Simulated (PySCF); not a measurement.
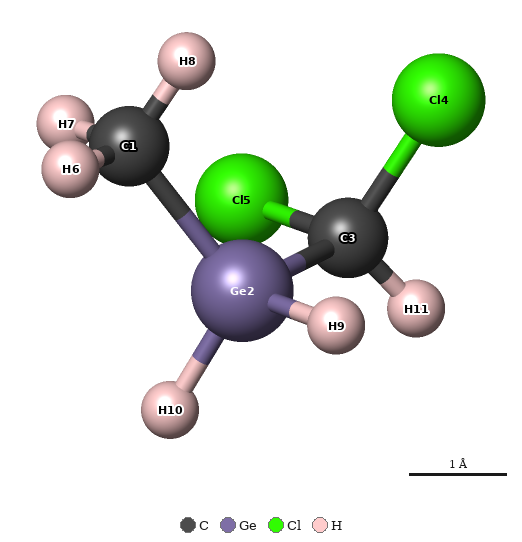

*The structure as given in the input (ball-and-stick view, seen at a tilt; atoms are numbered from 1 in the order of the input). Sticks mark near contacts.*

Bond lengths as drawn: C–Cl 1.77 Å, C–Ge 1.96 to 2.00 Å, C–H 1.09 Å and Ge–H 1.50 Å.

## NMR shielding calculation of C2H6Cl2Ge

C2H6Cl2Ge, computed with GIAO PBE0/pcSseg-1 NMR shielding, non-relativistic, gas phase (PySCF 2.14.0).

The geometry comes from this level: GFN2-xTB. Figures and captions count atoms from 1; the log counts them from 0 in places.

## Output
```
coarse grid: 45240 points
cycle   1  E = -3076.2109544609  dE = -3.334e-01  |g| = 9.134e-01  |ddm| = 3.074e+00
cycle   2  E = -3076.1540506107  dE =  5.690e-02  |g| = 9.982e-01  |ddm| = 1.101e+00
cycle   3  E = -3076.2829782911  dE = -1.289e-01  |g| = 1.449e-01  |ddm| = 7.537e-01
cycle   4  E = -3076.2874280144  dE = -4.450e-03  |g| = 6.792e-02  |ddm| = 1.667e-01
cycle   5  E = -3076.2883784721  dE = -9.505e-04  |g| = 5.768e-03  |ddm| = 5.144e-02
cycle   6  E = -3076.2883861488  dE = -7.677e-06  |g| = 1.980e-03  |ddm| = 8.005e-03
final grid: 91184 points
cycle   7  E = -3076.2883887778  dE =  3.008e-07  |g| = 2.236e-03  |ddm| = 3.533e-03
cycle   8  E = -3076.2883880944  dE =  6.834e-07  |g| = 2.751e-03  |ddm| = 4.014e-03
cycle   9  E = -3076.2883900124  dE = -1.918e-06  |g| = 2.085e-04  |ddm| = 2.215e-03
cycle  10  E = -3076.2883900209  dE = -8.527e-09  |g| = 4.726e-05  |ddm| = 1.935e-04
cycle  11  E = -3076.2883900215  dE = -5.361e-10  |g| = 3.858e-06  |ddm| = 4.102e-05
```

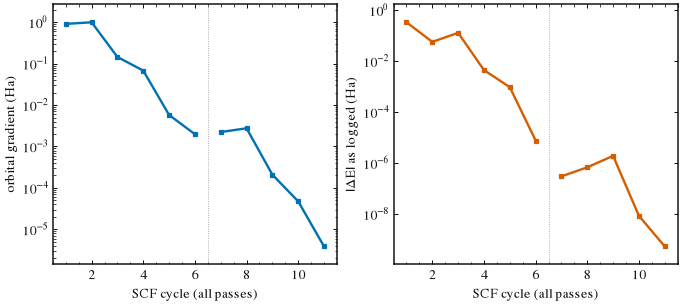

*Convergence of the self-consistent field: orbital gradient and size of the energy change against the SCF cycle. The dotted line marks the change from a coarse to the final integration grid.*

The first 6 cycles use a coarse grid, the final grid takes over at cycle 7, and the field converges after 11 cycles in all.

```
converged SCF energy = -3076.2883900215

GIAO shielding tensors (ppm)
atom      isotropic    diamagn.    paramagn.     s11        s22        s33       span
  0 C      197.443     249.420     -51.977    191.382    195.396    205.551     14.169
  1 Ge    1436.593    2753.726   -1317.133   1348.210   1453.429   1508.140    159.929
  2 C      114.989     249.439    -134.450     73.764    135.107    136.095     62.331
  3 Cl     738.834    1146.380    -407.547    445.956    743.528   1027.017    581.061
  4 Cl     738.680    1146.381    -407.701    445.897    743.317   1026.825    580.928
  5 H       31.420      28.140       3.280     25.899     27.434     40.928     15.029
  6 H       30.807      28.810       1.997     24.761     29.251     38.409     13.648
  7 H       30.799      28.825       1.974     24.710     29.347     38.339     13.629
  8 H       27.452      28.487      -1.035     20.536     22.421     39.398     18.862
  9 H       27.446      28.482      -1.036     20.544     22.411     39.383     18.840
 10 H       25.936      29.538      -3.602     21.349     25.445     31.015      9.665
```

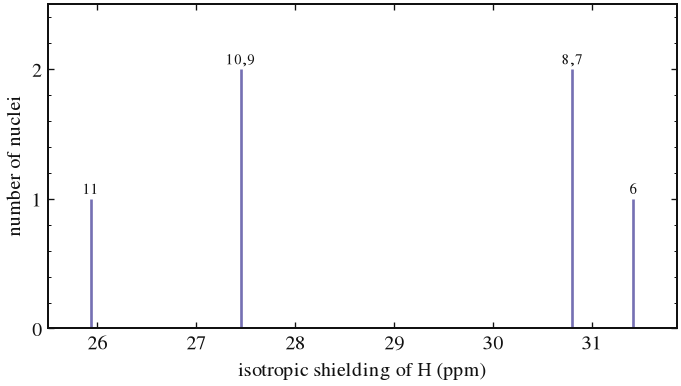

*Isotropic shieldings of the hydrogen nuclei in this fixed geometry, labelled by atom number; shielding grows to the right, so chemical shift grows to the left.*

The least shielded is H11 (25.9 ppm), the most shielded H6 (31.4 ppm).

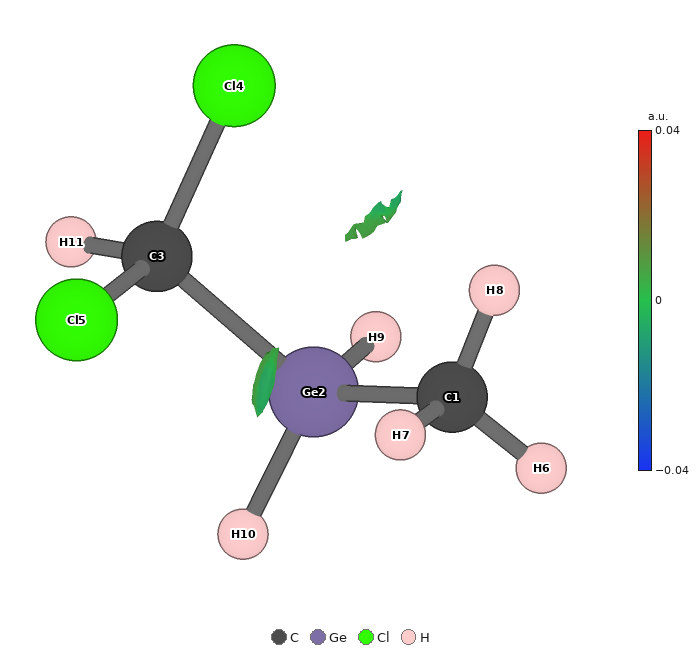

*Non-covalent interaction (NCI) plot: the surface where the reduced density gradient is 0.5, for densities under 0.05 a.u., coloured by sign(λ₂)ρ; seen at an oblique angle.*

Between H8 and C1 on one side and Cl4 on the other: a weak, van der Waals-like contact (green); between H7 and C1 on one side and Cl5 on the other: a weak, van der Waals-like contact (green).

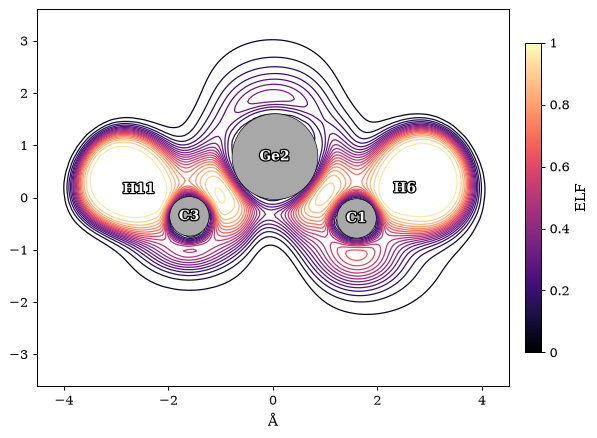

*ELF on the plane of atoms Ge2, C3 and H11. Grey discs, where drawn, cover atomic cores.*

C–Ge (1.96 Å): the ELF peaks at about 0.95 between the atoms (a shared electron pair). C–H (1.09 Å): the ELF climbs to about 1 towards the hydrogen, as it does in any bond to H; a covalent bond by its length.

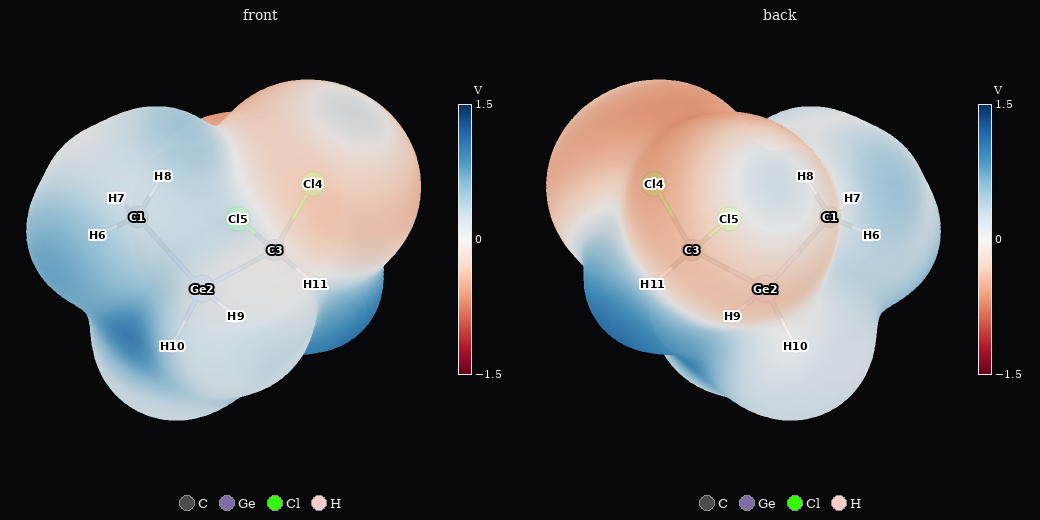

*The electrostatic potential painted on the density surface at 0.001 e/bohr³, seen at a tilt and from behind; the colour scale runs from red (negative) to blue (positive).*

A positive charge is drawn to the negative regions and a negative charge to the positive ones. Its dipole moment is 1.79 D.

This output came from the following input.

## The input
```
{"job": {"kind": "nmr", "xc": "PBE0", "basis": "pcSseg-1"}, "charge": 0, "multiplicity": 1}
C     -1.508367     0.266468    -0.563938
Ge    -0.222535    -0.473804     0.715781
C      1.611991     0.029680     0.108038
Cl     1.706721     1.795311     0.055913
Cl     1.858979    -0.643936    -1.509016
H     -2.529603     0.036792    -0.271106
H     -1.331164    -0.149246    -1.553027
H     -1.399998     1.347047    -0.618821
H     -0.375593     0.081321     2.103959
H     -0.247479    -1.975136     0.785295
H      2.442472    -0.311826     0.720958
```

The first line tells a small driver script what to run in PySCF; the rest is the geometry in Å.

Command:
```bash
OMP_NUM_THREADS=1 python <driver script> task.json out
```

## Summary

- outcome: converged
- total energy: −3076.288390 hartree
- HOMO: −7.99 eV
- LUMO: −0.08 eV
- dipole moment: 1.79 D
- isotropic shielding, C: 115.0 to 197.4 ppm
- isotropic shielding, Ge: 1436.6 ppm
- isotropic shielding, Cl: 738.7 to 738.8 ppm
- isotropic shielding, H: 25.9 to 31.4 ppm
- hardware: 1 CPU thread, shared host
- wall time: 22 s
- peak memory: 0.69 GiB

## Remarks

Spin–orbit coupling is left out, which matters for the heavy atoms.

Hardware used: one thread of Arm Neoverse V1. The machine was shared with other jobs.
